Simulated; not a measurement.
# Run report: GdPd, geometry relaxation (part 1 of 2)

The run: geometry relaxation of GdPd (Cmcm, 4 atoms in the cell). Method and program: DFT PBE+U, scalar-relativistic, plane waves, PAW, Ueff = 5 eV on Gd f, spin-polarised.

Figures and captions count atoms from 1; the log counts them from 0 in places.

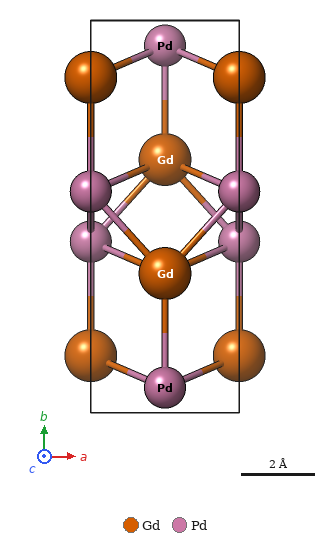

The structure as given in the input (ball-and-stick view of the cell 2 times as large as that of the calculation, set on its symmetry axes, along the c axis). An atom can appear more than once, as a periodic image. Near neighbours in the periodic cell (some may lie outside the picture): Gd has 7 Pd at 3.01 to 3.15 Å; Pd has 7 Gd at 3.01 to 3.15 Å and 2 Pd at 2.45 Å.

**Input**
```yaml
crystal:
  lattice:
    - [2.0492323376, -5.4151697325, 0.0]
    - [2.0492323376, 5.4151697325, 0.0]
    - [0.0, 0.0, 4.0384643195]
  atoms:
    - { symbol: Gd, position: [0.85475, 0.14525, 0.25], spin: 7.89 }
    - { symbol: Gd, position: [0.14525, 0.85475, 0.75], spin: 7.89 }
    - { symbol: Pd, position: [0.564, 0.436, 0.25] }
    - { symbol: Pd, position: [0.436, 0.564, 0.75] }
basis:
  ecutwfc: 420
  ecutrho_ratio: 4
kpoints:
  mp_grid: { grid: [8, 8, 8] }
hamiltonian:
  xc: pbe
  hubbard: { sites: [{ species: Gd, l: f, u_eff: 5.0 }] }
scf:
  occupations: { method: gaussian, width: 0.05 }
  lower_state_search: "off"
output:
  forces: true
  stress: true
  eigenvalues: true
  populations: true
magnetization:
  spin_polarized: true
relax:
  f_tol: 0.02
  max_steps: 40
  cell: { stress_tol: 0.2, fix: [volume] }
checkpoint:
  read: start.run
  write: ck
  compress: false
  write_wavefunctions: false
  write_every: 100000
```

Machine: 4 threads of AMD EPYC (Zen 3), 32 GiB of memory available, shared host.

Launch command:
```bash
dft run input.yaml --threads 4 --pin off --max-ram 9216MiB --backend cpu --events-out ev --progress --plain --runs-dir out
```

**The program's output**
```
Warning: checkpoint.read: spin seed differs: saved f59f4fe4eed4…, current 6df441825a9c…; the loaded state replaces the seed-built initial guess (but the starting_ns of a DFT+U solve that opens without the state's occupation matrices), so the run may converge into the producing seed's basin, or, where the symmetry group that follows from this deck's starting moments and starting_ns does not hold the saved magnetisation, lose that magnetisation at its first build. Where atoms have moved since the state was saved, this difference can also decide whether moments are moved with them. A self-consistent run of this deck without the state starts from its starting moments and, under a DFT+U term, its starting_ns
Gd: projections on atomic orbitals take those of the free atom [Kr 4d10] 4f7 5s2 5p6 5d1 6s2, of charge +0.00 (hamiltonian.pseudopotentials.projection_atoms); the dataset's partial waves leave at most 2.5e-4 of an orbital's norm unspanned inside its sphere
Pd: projections on atomic orbitals take those of the free atom [Ar 3d10] 4s2 4p6 4d10, of charge +0.00 (hamiltonian.pseudopotentials.projection_atoms); the dataset's partial waves leave at most 1.0e-5 of an orbital's norm unspanned inside its sphere
Engine: dft, x86_64-unknown-linux-gnu
Pseudopotentials: kind: paw
Pseudopotential: Gd, paw, valence charge 18, recommended cutoff 420 eV (normal), Gd.paw
Pseudopotential: Pd, paw, valence charge 18, recommended cutoff 420 eV (normal), Pd.paw
Functional definition: PBE
  parameter kappa = 0.804
  parameter beta = 0.06672455060314922
  exchange = pbe_x(kappa = kappa, mu = beta*pi^2/3)
  correlation = pbe_c(beta = beta)
Crystal: 4 atoms, lattice volume = 89.629 Å³
Basis set: ecut = 420 eV, 1785 PW (Γ), exchange–correlation on 80×80×54 points (8 copies of the dense FFT grid, shifted against one another)
Bands: 53, of which v1, the nominal top of the filled ones, is band 36 counted from 1 (35 counted from 0)
Symmetry: 8 space group operations
Space group: Cmcm (ITA 63), of the structure as read, at distance tolerance 4.5e-5 Å
Magnetic group: BNS 63.457 (UNI 555), of the structure as read, at distance tolerance 4.5e-5 Å
k-points: 105 of 512
Non-local potential: Gd, projectors of the file, l = 0: 3, l = 1: 2, l = 2: 2, l = 3: 3
Non-local potential: Pd, projectors of the file, l = 0: 2, l = 1: 2, l = 2: 2, l = 3: 1
PAW form: soft (Blöchl's): semilocal exchange-correlation on the pseudo side does not see the compensation charge
PAW one-centre angular grid: Gd, 590 points (default); XC on 64 Gauss nodes
PAW one-centre angular grid: Pd, 590 points (default); XC on 64 Gauss nodes
Initial density: read from a saved state, or passed on in memory by an earlier SCF of this step, an earlier step, the calling program or the single point that the run made first
Stability of the state it starts from, as read at its close in the collinear treatment: not read negative (Ritz values of 1 − χ₀K, real part plus size of imaginary part, from 0.77 to 0.83, by its mixing steps under the symmetry group of the SCF that read it); its run was given moments
Starting moments: Σ|m| = 15.78 μB on 2 of 4 sites; this step starts from the density that it was given
Initial wavefunctions: pseudopotential atomic-orbital guess
Functional: x = pbe(κ = 0.804, μ = 0.2195149727645171), c = pbe(β = 0.06672455060314922)
iter 1 solved again at ethr=2.24e-8 eV; its pass at ethr=3.10e-3 eV (dr2=1.61e-5 eV) is discarded
SCF iter   1: F=—  HF=-32612.518269 eV  |F-HF|=—  |Δ(HF+E_count)|=         —  Δρ=1.75e-6 (↑1.31e-6 ↓1.75e-6)  dr2=8.24e-9  dr2_m=9.88e-10  M=14.999 μB ∫|m|=15.130 μB  β_m=0.30  ethr=2.24e-8  ⟨swp⟩=4.0  Hψ=74591  notcnv=0
preconditioner: auto → Kerker (q_TF=auto, 2.631 Å⁻¹)  [metal: Δε(μ)=0.004 eV  Ē_g=11.543 eV  σ=0.050 eV  W_gap=0.04  n_scr=26 (ndim 8)  ℏωp=28.3 eV  f_vac=0.000  D(μ)=2.88/eV (n_scr^D=26)]
spin=Collinear: Kerker preconditioning applied to the charge; magnetization (m = ρ↑ − ρ↓) channel mixes plain (no charge-response kernel on spin).
SCF iter   2: F=-32612.518268 eV  HF=-32612.518268 eV  |F-HF|=1.98e-9  |Δ(HF+E_count)|=   1.58e-8  Δρ=1.54e-6 (↑1.06e-6 ↓1.54e-6)  dr2=6.34e-9  dr2_m=7.37e-10  M=14.999 μB ∫|m|=15.130 μB  ethr=1.14e-11  ⟨swp⟩=7.2  Hψ=40348  notcnv=0
SCF 1 converged in 2 iterations: F = -32612.518268 eV  dr2 = 6.34e-9
  greatest PAW one-centre occupation: 0.999 electrons in one spin orbital (limit 2), on the Pd atom at site 3 (counted from 0), in its partial waves of l = 0
relax step   1: F+E_penalty+E_count = -32612.51826850 eV  Δ(F+E_penalty+E_count) = +0.000e0 eV  max|allowed force component| = 2.576e0 eV/Å  Δτ_max = 0.0000 Å  P = +8.522 GPa  Ω = 89.629 Å³  fix = [volume]  reactions: volume +8.522 GPa  (2 SCF iters, dr2 threshold 1.00e-7 eV, accepted)
Basis set: ecut = 420 eV, 1745 PW (Γ), exchange–correlation on 80×80×54 points (8 copies of the dense FFT grid, shifted against one another)
Initial density: handed on by an earlier stage of this run
Initial wavefunctions: those handed on with the density
iter 1 solved again at ethr=1.45e-3 eV; its pass at ethr=3.10e-3 eV (dr2=1.04e0 eV) is discarded
SCF iter   1: F=—  HF=-32613.397064 eV  |F-HF|=—  |Δ(HF+E_count)|=         —  Δρ=1.76e-2 (↑1.73e-2 ↓1.76e-2)  dr2=1.04e0  dr2_m=7.68e-2  M=14.855 μB ∫|m|=15.043 μB  β_m=0.30  ethr=1.45e-3  ⟨swp⟩=1.3  Hψ=59142  notcnv=0
preconditioner: auto → Kerker (q_TF=auto, 2.631 Å⁻¹)  [metal: Δε(μ)=0.004 eV  Ē_g=11.525 eV  σ=0.050 eV  W_gap=0.04  n_scr=26 (ndim 8)  ℏωp=28.3 eV  f_vac=0.000  D(μ)=2.97/eV (n_scr^D=26)]
spin=Collinear: Kerker preconditioning applied to the charge; magnetization (m = ρ↑ − ρ↓) channel mixes plain (no charge-response kernel on spin).
SCF iter   2: F=—  HF=-32613.268762 eV  |F-HF|=—  |Δ(HF+E_count)|=   1.28e-1  Δρ=1.29e-2 (↑1.24e-2 ↓1.29e-2)  dr2=5.83e-1  dr2_m=3.70e-2  M=14.843 μB ∫|m|=15.029 μB  β_m=0.65  ethr=1.45e-3  ⟨swp⟩=1.5  Hψ=11524  notcnv=0
SCF iter   3: F=—  HF=-32613.142547 eV  |F-HF|=—  |Δ(HF+E_count)|=   1.26e-1  Δρ=2.44e-3 (↑2.44e-3 ↓2.08e-3)  dr2=1.21e-2  dr2_m=4.75e-4  M=14.783 μB ∫|m|=14.971 μB  β_m=0.67  ethr=8.10e-4  ⟨swp⟩=2.9  Hψ=19389  notcnv=0
SCF iter   4: F=—  HF=-32613.141808 eV  |F-HF|=—  |Δ(HF+E_count)|=   7.39e-4  Δρ=1.08e-3 (↑1.08e-3 ↓9.00e-4)  dr2=2.32e-3  dr2_m=1.80e-4  M=14.774 μB ∫|m|=14.957 μB  β_m=0.75  ethr=1.68e-5  ⟨swp⟩=2.0  Hψ=21907  notcnv=0  defer=258
SCF iter   5: F=—  HF=-32613.141708 eV  |F-HF|=—  |Δ(HF+E_count)|=   1.00e-4  Δρ=3.79e-4 (↑3.58e-4 ↓3.79e-4)  dr2=4.62e-4  dr2_m=1.25e-5  M=14.766 μB ∫|m|=14.947 μB  β_m=0.70  ethr=3.22e-6  ⟨swp⟩=2.1  Hψ=19122  notcnv=0  defer=258
SCF iter   6: F=—  HF=-32613.141664 eV  |F-HF|=—  |Δ(HF+E_count)|=   4.43e-5  Δρ=1.38e-4 (↑1.38e-4 ↓1.37e-4)  dr2=5.96e-5  dr2_m=4.03e-6  M=14.761 μB ∫|m|=14.942 μB  β_m=0.85  ethr=6.42e-7  ⟨swp⟩=2.1  Hψ=16088  notcnv=0  defer=258
SCF iter   7: F=—  HF=-32613.141680 eV  |F-HF|=—  |Δ(HF+E_count)|=   1.68e-5  Δρ=3.27e-5 (↑2.90e-5 ↓3.27e-5)  dr2=3.01e-6  dr2_m=2.42e-7  M=14.756 μB ∫|m|=14.935 μB  β_m=0.92  ethr=8.27e-8  ⟨swp⟩=2.0  Hψ=15664  notcnv=0  defer=258
iter 8 did not close the SCF: its close was put off until two iterations running show no level that it waits for move by more than its bar (scf_convergence_deferred on its scf_iter line)
SCF iter   8: F=-32613.141681 eV  HF=-32613.141681 eV  |F-HF|=2.15e-7  |Δ(HF+E_count)|=   5.42e-7  Δρ=9.03e-6 (↑9.03e-6 ↓7.67e-6)  dr2=3.71e-7  dr2_m=4.56e-9  M=14.755 μB ∫|m|=14.933 μB  β_m=0.94  ethr=5.56e-10  ⟨swp⟩=10.8  Hψ=60903  notcnv=0
iter 9 did not close the SCF: its close was put off until two iterations running show no level that it waits for move by more than its bar (scf_convergence_deferred on its scf_iter line)
SCF iter   9: F=-32613.141681 eV  HF=-32613.141681 eV  |F-HF|=1.08e-7  |Δ(HF+E_count)|=   6.21e-9  Δρ=6.25e-6 (↑6.25e-6 ↓5.05e-6)  dr2=1.14e-7  dr2_m=2.29e-9  M=14.755 μB ∫|m|=14.933 μB  β_m=0.80  ethr=5.15e-10  ⟨swp⟩=3.5  Hψ=47049  notcnv=0
SCF iter  10: F=-32613.141681 eV  HF=-32613.141681 eV  |F-HF|=3.54e-9  |Δ(HF+E_count)|=   2.89e-8  Δρ=2.04e-6 (↑1.12e-6 ↓2.04e-6)  dr2=1.23e-8  dr2_m=8.74e-10  M=14.755 μB ∫|m|=14.933 μB  ethr=1.59e-10  ⟨swp⟩=3.3  Hψ=40520  notcnv=0
SCF 2 converged in 10 iterations: F = -32613.141681 eV  dr2 = 1.23e-8
[... from here on the iterations of each SCF are left out, up to the last one ...]
relax step   2: F+E_penalty+E_count = -32613.14168094 eV  Δ(F+E_penalty+E_count) = -6.234e-1 eV  max|allowed force component| = 5.721e-1 eV/Å  Δτ_max = 0.1584 Å  P = +4.606 GPa  Ω = 89.629 Å³  energy of the carried Pulay correction = +6.100e-16 eV  fix = [volume]  reactions: volume +4.606 GPa  (10 SCF iters, dr2 threshold 4.00e-7 eV, accepted)
Basis set: ecut = 420 eV, 1757 PW (Γ), exchange–correlation on 80×80×54 points (8 copies of the dense FFT grid, shifted against one another)
preconditioner: auto → Kerker (q_TF=auto, 2.631 Å⁻¹)  [metal: Δε(μ)=0.008 eV  Ē_g=11.562 eV  σ=0.050 eV  W_gap=0.09  n_scr=26 (ndim 8)  ℏωp=28.3 eV  f_vac=0.000  D(μ)=2.60/eV (n_scr^D=20)]
spin=Collinear: Kerker preconditioning applied to the charge; magnetization (m = ρ↑ − ρ↓) channel mixes plain (no charge-response kernel on spin).
SCF 3 converged in 11 iterations: F = -32613.233607 eV  dr2 = 1.23e-9
relax step   3: F+E_penalty+E_count = -32613.23360702 eV  Δ(F+E_penalty+E_count) = -9.193e-2 eV  max|allowed force component| = 3.433e-1 eV/Å  Δτ_max = 0.0938 Å  P = +4.413 GPa  Ω = 89.629 Å³  energy of the carried Pulay correction = +9.531e-18 eV  fix = [volume]  reactions: volume +4.413 GPa  (11 SCF iters, dr2 threshold 4.00e-7 eV, accepted)
preconditioner: auto → Kerker (q_TF=auto, 2.631 Å⁻¹)  [metal: Δε(μ)=0.004 eV  Ē_g=11.519 eV  σ=0.050 eV  W_gap=0.05  n_scr=26 (ndim 8)  ℏωp=28.3 eV  f_vac=0.000  D(μ)=3.32/eV (n_scr^D=26)]
spin=Collinear: Kerker preconditioning applied to the charge; magnetization (m = ρ↑ − ρ↓) channel mixes plain (no charge-response kernel on spin).
SCF 4 converged in 8 iterations: F = -32613.282168 eV  dr2 = 1.62e-7
relax step   4: F+E_penalty+E_count = -32613.28216774 eV  Δ(F+E_penalty+E_count) = -4.856e-2 eV  max|allowed force component| = 2.364e-2 eV/Å  Δτ_max = 0.0273 Å  P = +3.672 GPa  Ω = 89.629 Å³  energy of the carried Pulay correction = -4.765e-18 eV  fix = [volume]  reactions: volume +3.672 GPa  (8 SCF iters, dr2 threshold 4.00e-7 eV, accepted)
preconditioner: auto → Kerker (q_TF=auto, 2.631 Å⁻¹)  [metal: Δε(μ)=0.012 eV  Ē_g=11.522 eV  σ=0.050 eV  W_gap=0.14  n_scr=26 (ndim 8)  ℏωp=28.3 eV  f_vac=0.000  D(μ)=2.63/eV (n_scr^D=20)]
spin=Collinear: Kerker preconditioning applied to the charge; magnetization (m = ρ↑ − ρ↓) channel mixes plain (no charge-response kernel on spin).
SCF 5 converged in 7 iterations: F = -32613.285076 eV  dr2 = 3.27e-8
relax step   5: F+E_penalty+E_count = -32613.28507572 eV  Δ(F+E_penalty+E_count) = -2.908e-3 eV  max|allowed force component| = 4.781e-2 eV/Å  Δτ_max = 0.0059 Å  P = +3.413 GPa  Ω = 89.629 Å³  energy of the carried Pulay correction = -2.383e-17 eV  fix = [volume]  reactions: volume +3.413 GPa  (7 SCF iters, dr2 threshold 4.00e-7 eV, accepted)
Basis set: ecut = 420 eV, 1737 PW (Γ), exchange–correlation on 80×80×54 points (8 copies of the dense FFT grid, shifted against one another)
preconditioner: auto → Kerker (q_TF=auto, 2.631 Å⁻¹)  [metal: Δε(μ)=0.009 eV  Ē_g=11.521 eV  σ=0.050 eV  W_gap=0.10  n_scr=26 (ndim 8)  ℏωp=28.3 eV  f_vac=0.000  D(μ)=2.64/eV (n_scr^D=20)]
spin=Collinear: Kerker preconditioning applied to the charge; magnetization (m = ρ↑ − ρ↓) channel mixes plain (no charge-response kernel on spin).
SCF 6 converged in 6 iterations: F = -32613.285513 eV  dr2 = 6.09e-8
relax step   6: F+E_penalty+E_count = -32613.28551274 eV  Δ(F+E_penalty+E_count) = -4.370e-4 eV  max|allowed force component| = 2.548e-3 eV/Å  Δτ_max = 0.0076 Å  P = +3.382 GPa  Ω = 89.629 Å³  energy of the carried Pulay correction = -1.906e-17 eV  fix = [volume]  reactions: volume +3.382 GPa  (6 SCF iters, dr2 threshold 1.43e-7 eV, accepted)
Basis set: ecut = 420 eV, 1737 PW (Γ), exchange–correlation on 80×80×64 points (8 copies of the dense FFT grid, shifted against one another)
Initial wavefunctions: pseudopotential atomic-orbital guess (no wavefunctions were taken with the density)
preconditioner: auto → Kerker (q_TF=auto, 2.631 Å⁻¹)  [metal: Δε(μ)=0.008 eV  Ē_g=11.521 eV  σ=0.050 eV  W_gap=0.09  n_scr=26 (ndim 8)  ℏωp=28.3 eV  f_vac=0.000  D(μ)=2.64/eV (n_scr^D=20)]
spin=Collinear: Kerker preconditioning applied to the charge; magnetization (m = ρ↑ − ρ↓) channel mixes plain (no charge-response kernel on spin).
SCF 7 converged in 7 iterations: F = -32613.293701 eV  dr2 = 2.19e-10
relax step   7: F+E_penalty+E_count = -32613.29370083 eV  Δ(F+E_penalty+E_count) = -8.188e-3 eV  max|allowed force component| = 2.566e-3 eV/Å  Δτ_max = 0.0000 Å  P = +3.597 GPa  Ω = 89.629 Å³  fix = [volume]  reactions: volume +3.597 GPa  stress off target by 3.62e-1 GPa on what of the cell is left free  SCF on the basis re-selected at this cell (its energy is not comparable with the rows above)  (7 SCF iters)
basis re-selected at this cell: Δ(F+E_penalty+E_count) = -8.188e-3 eV, ΔP = +0.216 GPa vs the last step (what re-selecting the basis moved, of the pressure what is left beyond the Pulay correction that the steps carried, after the strain that the cell walked since its last selection, with what the two solves' SCF thresholds leave and, on support functions, any second-order correction that the steps lacked; it is no measure of the basis error at this ecutwfc). The dense FFT grid was sized anew with the basis: this SCF ran on 40×40×32 points, the steps before it on 40×40×27, so part of this shift can come from that change (see relax.cell in the input reference). This SCF's stress stands 3.62e-1 GPa from its target on what of the cell is left free (relax.cell.stress_tol is 2.00e-1 GPa) and its largest allowed force component is 2.57e-3 eV/Å (relax.f_tol is 2.00e-2 eV/Å): not within both, so this SCF does not close the relaxation
Basis set: ecut = 420 eV, 1745 PW (Γ), exchange–correlation on 80×80×64 points (8 copies of the dense FFT grid, shifted against one another)
preconditioner: auto → Kerker (q_TF=auto, 2.631 Å⁻¹)  [metal: Δε(μ)=0.009 eV  Ē_g=11.521 eV  σ=0.050 eV  W_gap=0.10  n_scr=26 (ndim 8)  ℏωp=28.3 eV  f_vac=0.000  D(μ)=2.41/eV (n_scr^D=12)]
spin=Collinear: Kerker preconditioning applied to the charge; magnetization (m = ρ↑ − ρ↓) channel mixes plain (no charge-response kernel on spin).
SCF 8 converged in 6 iterations: F = -32613.295007 eV  dr2 = 2.25e-7
relax step   8: F+E_penalty+E_count = -32613.29500749 eV  Δ(F+E_penalty+E_count) = -1.307e-3 eV  max|allowed force component| = 1.674e-3 eV/Å  Δτ_max = 0.0017 Å  P = +3.522 GPa  Ω = 89.629 Å³  energy of the carried Pulay correction = -7.127e-6 eV  fix = [volume]  reactions: volume +3.522 GPa  (6 SCF iters, dr2 threshold 3.29e-7 eV, accepted)
iter 1 solved again at ethr=1.41e-8 eV; its pass at ethr=3.10e-3 eV (dr2=1.02e-5 eV) is discarded
SCF iter   1: F=—  HF=-32613.294996 eV  |F-HF|=—  |Δ(HF+E_count)|=         —  Δρ=3.64e-5 (↑3.60e-5 ↓3.64e-5)  dr2=3.45e-7  dr2_m=1.40e-8  M=14.690 μB ∫|m|=14.860 μB  β_m=0.30  ethr=1.41e-8  ⟨swp⟩=4.0  Hψ=75850  notcnv=0
preconditioner: auto → Kerker (q_TF=auto, 2.631 Å⁻¹)  [metal: Δε(μ)=0.008 eV  Ē_g=11.520 eV  σ=0.050 eV  W_gap=0.09  n_scr=26 (ndim 8)  ℏωp=28.3 eV  f_vac=0.000  D(μ)=2.39/eV (n_scr^D=12)]
spin=Collinear: Kerker preconditioning applied to the charge; magnetization (m = ρ↑ − ρ↓) channel mixes plain (no charge-response kernel on spin).
SCF iter   2: F=—  HF=-32613.295007 eV  |F-HF|=—  |Δ(HF+E_count)|=   1.07e-5  Δρ=2.58e-5 (↑2.54e-5 ↓2.58e-5)  dr2=2.11e-7  dr2_m=7.68e-9  M=14.690 μB ∫|m|=14.860 μB  β_m=0.65  ethr=4.79e-10  ⟨swp⟩=1.7  Hψ=13071  notcnv=0
SCF iter   3: F=—  HF=-32613.295019 eV  |F-HF|=—  |Δ(HF+E_count)|=   1.17e-5  Δρ=2.45e-6 (↑2.45e-6 ↓2.31e-6)  dr2=1.68e-8  dr2_m=1.59e-10  M=14.690 μB ∫|m|=14.860 μB  β_m=0.80  ethr=2.93e-10  ⟨swp⟩=2.0  Hψ=13575  notcnv=0
SCF iter   4: F=—  HF=-32613.295019 eV  |F-HF|=—  |Δ(HF+E_count)|=   4.96e-8  Δρ=1.49e-6 (↑1.38e-6 ↓1.49e-6)  dr2=5.93e-9  dr2_m=2.03e-11  M=14.690 μB ∫|m|=14.860 μB  β_m=0.75  ethr=2.33e-11  ⟨swp⟩=2.3  Hψ=16519  notcnv=0
SCF iter   5: F=-32613.295019 eV  HF=-32613.295019 eV  |F-HF|=5.82e-10  |Δ(HF+E_count)|=   1.35e-8  Δρ=2.77e-7 (↑2.55e-7 ↓2.77e-7)  dr2=1.32e-10  dr2_m=5.58e-12  M=14.690 μB ∫|m|=14.860 μB  ethr=1.00e-12  ⟨swp⟩=3.9  Hψ=44329  notcnv=0
SCF 9 converged in 5 iterations: F = -32613.295019 eV  dr2 = 1.32e-10
relax step   9: F+E_penalty+E_count = -32613.29501866 eV  Δ(F+E_penalty+E_count) = -1.117e-5 eV  max|allowed force component| = 1.981e-3 eV/Å  Δτ_max = 0.0000 Å  P = +3.521 GPa  Ω = 89.629 Å³  fix = [volume]  reactions: volume +3.521 GPa  stress off target by 9.60e-2 GPa on what of the cell is left free  SCF on the basis re-selected at this cell (its energy is not comparable with the rows above)  (5 SCF iters)
```

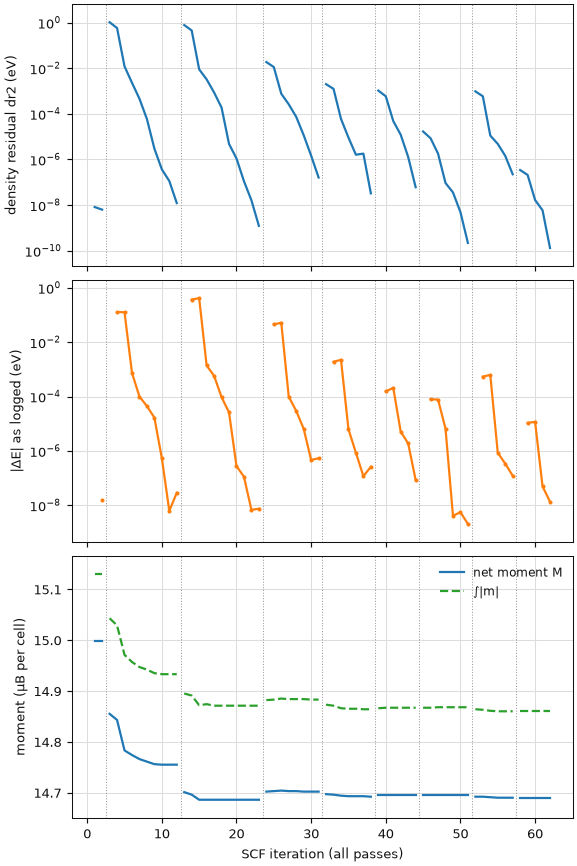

Convergence of the self-consistent field: density residual dr2, size of the energy change and magnetic moment against the SCF iteration. The dotted lines part the SCF passes of the relaxation: geometry steps, rejected trials and re-solves on a re-selected basis. The 9 passes take 2 to 11 iterations each, 62 in all. The net moment goes from 15.0 to 14.7 μB per cell.

The PBE+U fixed-volume relaxation behind this (4 atoms in its input) took 5.2 min of wall time on 4 threads of AMD EPYC 7R43 (Zen 3). The machine was shared with other jobs. The program was a development build.
